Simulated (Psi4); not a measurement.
# C2H4AlCl (SMILES C=[CH][AlH][Cl]): PBE0/def2-SVP

What is the energy change on altering one bond length of C2H4AlCl at PBE0/def2-SVP? 

Program for the calculation: Psi4 1.11.

## 1. Starting point

C2H4AlCl: 8 atoms, total charge 0, spin state singlet. As SMILES, `C=[CH][AlH][Cl]`. Geometry: relaxed at PBE0-D4/def2-TZVP. This is one conformer, not always the lowest.

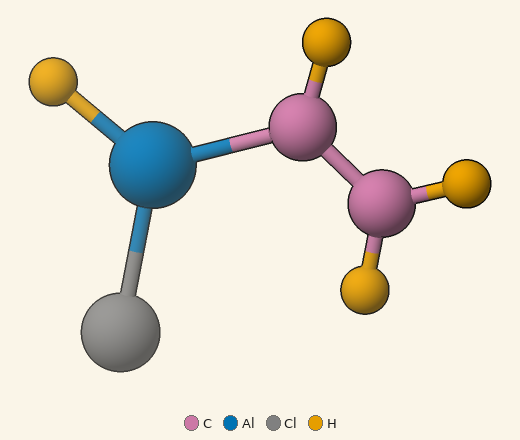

The structure, seen from a chosen angle (carbon pink, aluminium blue, chlorine grey, hydrogen amber).

## 2. The energy at PBE0/def2-SVP

Input file job.inp:

```
memory 2200 mb

molecule system {
  0 1
  C     -0.360500     1.303800    -0.310600
  C      0.455600     0.478900     0.350300
  Al     0.279600    -1.437300     0.212700
  Cl    -1.264200    -2.156100    -1.022900
  H     -1.156200     0.930300    -0.951000
  H     -0.276800     2.387000    -0.246600
  H      1.226800     0.936000     0.970800
  H      1.187800    -2.499800     0.941600
  units angstrom
  symmetry c1
}

set puream true
set e_convergence 1e-09
set d_convergence 1e-08
set scf_type pk
set dft_radial_points 99
set dft_spherical_points 590

E, wfn = energy("pbe0/def2-SVP", return_wfn=True)
oeprop(wfn, "DIPOLE", "MULLIKEN_CHARGES", "MAYER_INDICES", title="PBE0")
```

Command:

```sh
$ psi4 job.inp job.out -n 1
```

job.out:

```text
Psi4 1.11 release

   => Loading Basis Set <=

    Name: DEF2-SVP
    Role: ORBITAL
    Keyword: BASIS

         ---------------------------------------------------------
                                   SCF
                              RKS Reference
                        1 Threads,   2098 MiB Core
         ---------------------------------------------------------

  ==> Geometry <==

    Molecular point group: c1
    Full point group: C1

    Geometry (in Angstrom), charge = 0, multiplicity = 1:

       Center              X                  Y                   Z               Mass
    ------------   -----------------  -----------------  -----------------  -----------------
         C            0.023279231323     2.315308964173     0.009841552058    12.000000000000
         C            0.839379231323     1.490408964173     0.670741552058    12.000000000000
         AL           0.663379231323    -0.425791035827     0.533141552058    26.981538530000
         CL          -0.880420768677    -1.144591035827    -0.702458447942    34.968852682000
         H           -0.772420768677     1.941808964173    -0.630558447942     1.007825032230
         H            0.106979231323     3.398508964173     0.073841552058     1.007825032230
         H            1.610579231323     1.947508964173     1.291241552058     1.007825032230
         H            1.571579231323    -1.488291035827     1.262041552058     1.007825032230

  Running in c1 symmetry.

  Rotational constants: A =      0.28788  B =      0.08789  C =      0.06733 [cm^-1]
  Rotational constants: A =   8630.52959  B =   2634.93917  C =   2018.64093 [MHz]
  Nuclear repulsion =  172.957670444223368

  Charge       = 0
  Multiplicity = 1
  Electrons    = 46
  Nalpha       = 23
  Nbeta        = 23

  ==> Algorithm <==

  SCF Algorithm Type is PK.
  DIIS enabled.
  MOM disabled.
  Fractional occupation disabled.
  Guess Type is SAD.
  Energy threshold   = 1.00e-09
  Density threshold  = 1.00e-08
  Integral threshold = 1.00e-12

  ==> Primary Basis <==

  Basis Set: DEF2-SVP
    Blend: DEF2-SVP
    Number of shells: 40
    Number of basis functions: 84
    Number of Cartesian functions: 88
    Spherical Harmonics?: true
    Max angular momentum: 2

  ==> DFT Potential <==

   => LibXC <=

    Version 7.1.2

   => Composite Functional: PBE0 <=

    PBE0 Hyb-GGA Exchange-Correlation Functional

    Deriv               =              1
    GGA                 =           TRUE
    Meta                =          FALSE

    Exchange Hybrid     =           TRUE
    MP2 Hybrid          =          FALSE

   => Exchange Functionals <=

    0.7500   Perdew, Burke & Ernzerhof

   => Exact (HF) Exchange <=

    0.2500               HF

   => Correlation Functionals <=

    1.0000   Perdew, Burke & Ernzerhof

   => LibXC Density Thresholds  <==

    XC_HYB_GGA_XC_PBEH:  1.00E-15

   => Molecular Quadrature <=

    Radial Scheme          =       TREUTLER
    Pruning Scheme         =           NONE
    Nuclear Scheme         =       TREUTLER

    Blocking Scheme        =         OCTREE
    BS radius alpha        =              1
    Pruning alpha          =              1
    Radial Points          =             99
    Spherical Points       =            590
    Total Points           =         443153
    Total Blocks           =           3161
    Max Points             =            256
    Max Functions          =             82
    Weights Tolerance      =       1.00E-15

  ==> Integral Setup <==

  Using in-core PK algorithm.
   Calculation information:
      Number of atoms:                   8
      Number of AO shells:              40
      Number of primitives:             80
      Number of atomic orbitals:        88
      Number of basis functions:        84

      Integral cutoff                 1.00e-12
      Number of threads:                 1

  Performing in-core PK
  Using 12748470 doubles for integral storage.
  We computed 292894 shell quartets total.
  Whereas there are 336610 unique shell quartets.

  ==> DiskJK: Disk-Based J/K Matrices <==

    J tasked:                  Yes
    K tasked:                  Yes
    wK tasked:                  No
    Memory [MiB]:              750
    Schwarz Cutoff:          1E-12

  Cached 100.0% of DFT collocation blocks in 0.804 [GiB].

  Minimum eigenvalue in the overlap matrix is 3.4371762706E-03.
  Reciprocal condition number of the overlap matrix is 6.5198602066E-04.
    Using symmetric orthogonalization.

  ==> Pre-Iterations <==

  SCF Guess: Superposition of Atomic Densities via on-the-fly atomic UHF (no occupation information).

   -------------------------
    Irrep   Nso     Nmo
   -------------------------
     A         84      84
   -------------------------
    Total      84      84
   -------------------------

  ==> Iterations <==

                        Total Energy        Delta E     RMS |[F,P]|

   @RKS iter SAD:  -780.02242213158343   -7.80022e+02   0.00000e+00
   @RKS iter   1:  -780.41873551392041   -3.96313e-01   7.35718e-03 ADIIS/DIIS
   @RKS iter   2:  -780.32230256337732    9.64330e-02   8.52222e-03 ADIIS/DIIS
   @RKS iter   3:  -780.64121231589888   -3.18910e-01   7.06449e-04 ADIIS/DIIS
   @RKS iter   4:  -780.64325985804942   -2.04754e-03   2.44307e-04 ADIIS/DIIS
   @RKS iter   5:  -780.64342280165715   -1.62944e-04   1.13293e-04 ADIIS/DIIS
   @RKS iter   6:  -780.64347385736460   -5.10557e-05   3.47545e-05 DIIS
   @RKS iter   7:  -780.64347836721754   -4.50985e-06   5.88743e-06 DIIS
   @RKS iter   8:  -780.64347851918035   -1.51963e-07   1.43533e-06 DIIS
   @RKS iter   9:  -780.64347852831486   -9.13451e-09   1.75530e-07 DIIS
   @RKS iter  10:  -780.64347852846402   -1.49157e-10   4.92250e-08 DIIS
   @RKS iter  11:  -780.64347852847504   -1.10276e-11   9.34337e-09 DIIS
  Energy and wave function converged.

  ==> Post-Iterations <==

   Electrons on quadrature grid:
      Ntotal   =   46.0000015064 ; deviation = 1.506e-06

    Orbital Energies [Eh]
    ---------------------

    Doubly Occupied:

       1A   -101.659956     2A    -56.166915     3A    -10.254185
       4A    -10.229333     5A     -9.512283     6A     -7.249586
       7A     -7.246125     8A     -7.245375     9A     -4.200976
      10A     -2.737639    11A     -2.732496    12A     -2.728809
      13A     -0.822346    14A     -0.780405    15A     -0.584607
      16A     -0.484864    17A     -0.440296    18A     -0.410743
      19A     -0.354228    20A     -0.340149    21A     -0.335216
      22A     -0.303012    23A     -0.302216

    Virtual:

      24A     -0.058191    25A      0.021193    26A      0.025462
      27A      0.057615    28A      0.086531    29A      0.122854
      30A      0.126035    31A      0.151774    32A      0.190050
      33A      0.273727    34A      0.310967    35A      0.341896
      36A      0.359046    37A      0.399318    38A      0.421324
      39A      0.439155    40A      0.469403    41A      0.489007
      42A      0.529432    43A      0.541789    44A      0.604654
      45A      0.620772    46A      0.624480    47A      0.650997
      48A      0.679662    49A      0.688210    50A      0.702743
      51A      0.749408    52A      0.790041    53A      0.801844
      54A      0.824040    55A      0.849284    56A      0.852071
      57A      0.942005    58A      0.971369    59A      0.993518
      60A      1.075908    61A      1.182519    62A      1.198382
      63A      1.267364    64A      1.347199    65A      1.498361
      66A      1.561100    67A      1.607899    68A      1.624456
      69A      1.675180    70A      1.729539    71A      1.822870
      72A      1.830127    73A      1.897280    74A      2.030215
      75A      2.053041    76A      2.102351    77A      2.316372
      78A      2.319849    79A      2.395080    80A      2.453672
      81A      2.763169    82A      2.787896    83A      2.988851
      84A      3.208153

    Final Occupation by Irrep:
              A
    DOCC [    23 ]
    NA   [    23 ]
    NB   [    23 ]

  @RKS Final Energy:  -780.64347852847504

   => Energetics <=

    Nuclear Repulsion Energy =            172.9576704442233677
    One-Electron Energy =               -1421.3983919918300671
    Two-Electron Energy =                 512.3078156376800507
    DFT Exchange-Correlation Energy =     -44.5105726185484158
    Empirical Dispersion Energy =           0.0000000000000000
    VV10 Nonlocal Energy =                  0.0000000000000000
    Total Energy =                       -780.6434785284750433

Computation Completed

Properties will be evaluated at   0.000000,   0.000000,   0.000000 [a0]

Properties computed using the SCF density matrix

 Multipole Moments:

 ------------------------------------------------------------------------------------
     Multipole            Electronic (a.u.)      Nuclear  (a.u.)        Total (a.u.)
 ------------------------------------------------------------------------------------

 L = 1.  Multiply by 2.5417464519 to convert [e a0] to [Debye]
 Dipole X            :         -2.2289247            2.5500808            0.3211561
 Dipole Y            :         -6.3107449            6.8795713            0.5688264
 Dipole Z            :         -1.7645025            2.0203277            0.2558253
 Magnitude           :                                                    0.7015350

 ------------------------------------------------------------------------------------

	total time  =         22 seconds =       0.37 minutes

Properties will be evaluated at   0.000000,   0.000000,   0.000000 [a0]

Properties computed using the PBE0 density matrix

 Multipole Moments:

 ------------------------------------------------------------------------------------
     Multipole            Electronic (a.u.)      Nuclear  (a.u.)        Total (a.u.)
 ------------------------------------------------------------------------------------

 L = 1.  Multiply by 2.5417464519 to convert [e a0] to [Debye]
 Dipole X            :         -2.2289247            2.5500808            0.3211561
 Dipole Y            :         -6.3107449            6.8795713            0.5688264
 Dipole Z            :         -1.7645025            2.0203277            0.2558253
 Magnitude           :                                                    0.7015350

 ------------------------------------------------------------------------------------
  Mulliken Charges: (a.u.)
   Center  Symbol    Alpha    Beta     Spin     Total
       1     C     3.01766  3.01766  0.00000 -0.03532
       2     C     3.17999  3.17999  0.00000 -0.35999
       3    AL     6.15593  6.15593  0.00000  0.68815
       4    CL     8.65318  8.65318  0.00000 -0.30637
       5     H     0.46988  0.46988  0.00000  0.06025
       6     H     0.47197  0.47197  0.00000  0.05605
       7     H     0.47117  0.47117  0.00000  0.05765
       8     H     0.58021  0.58021  0.00000 -0.16042

   Total alpha = 23.00000, Total beta = 23.00000, Total charge =  0.00000

  Mayer Bond Indices:

  Irrep: 1 Size: 8 x 8

                 1                   2                   3                   4                   5

    1     0.00000000000000     1.95191630605636     0.07260706439064     0.00423327610179     0.95644336603292
    2     1.95191630605636     0.00000000000000     0.92350259690548     0.00730438975237    -0.00465416634180
    3     0.07260706439064     0.92350259690548     0.00000000000000     1.09652591462271     0.00331070565047
    4     0.00423327610179     0.00730438975237     1.09652591462271     0.00000000000000     0.02144146894379
    5     0.95644336603292    -0.00465416634180     0.00331070565047     0.02144146894379     0.00000000000000
    6     0.95325394672477     0.00956096490473     0.01688311979135     0.00059706755446    -0.01205597850297
    7     0.00989131050336     0.92618869723540     0.00415243079725     0.00361029617033     0.02003464077957
    8     0.00053962024262     0.01549764846578     0.90695973892085     0.01507530554681     0.00114427845326

                 6                   7                   8

    1     0.95325394672477     0.00989131050336     0.00053962024262
    2     0.00956096490473     0.92618869723540     0.01549764846578
    3     0.01688311979135     0.00415243079725     0.90695973892085
    4     0.00059706755446     0.00361029617033     0.01507530554681
    5    -0.01205597850297     0.02003464077957     0.00114427845326
    6     0.00000000000000    -0.00013179278849     0.00217004756630
    7    -0.00013179278849     0.00000000000000     0.00014023298585
    8     0.00217004756630     0.00014023298585     0.00000000000000

  Atomic Valences:

 #  #
 Irrep: 1
      1:    3.948884890052463
      2:    3.829316436978322
      3:    3.023941571078751
      4:    1.148787718692259
      5:    0.985664315015236
      6:    0.970277375250146
      7:    0.963885815683266
      8:    0.941526872181476

    Psi4 run time: 0:00:22.00
```

Wall time 25 s (1 thread of Intel Xeon Platinum 8259CL at 2.50GHz (Skylake/Cascade Lake), shared host); peak memory 1.2 GiB.

(Part 1 of 2 ends here.)
